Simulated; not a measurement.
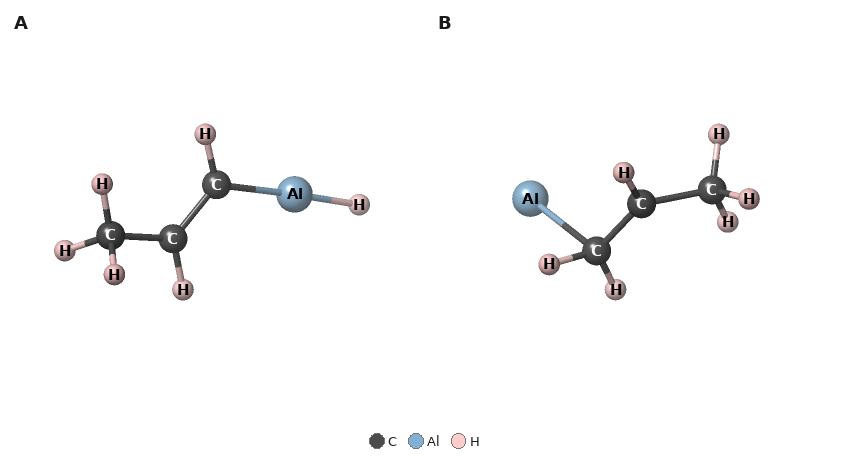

2 stationary structures of one formula. Charge +1, singlet. Geometries: PBE-D4/def2-SVP. Electronic energies: PBE-D4/def2-SVP, without zero-point energy. No frequency run is at hand to confirm each as a minimum. Each is one conformer, not always the lowest.

Which structure is the most stable?

Answer. B is lowest; A lies 73.6 kJ/mol above it.

Run times: of two timed runs behind this (inputs of 10 atoms), the shorter took 55 s of wall time and the longer 79 s, on 2 threads of Intel Xeon at 2.5 GHz. The hosts were shared, and the program was a development build.
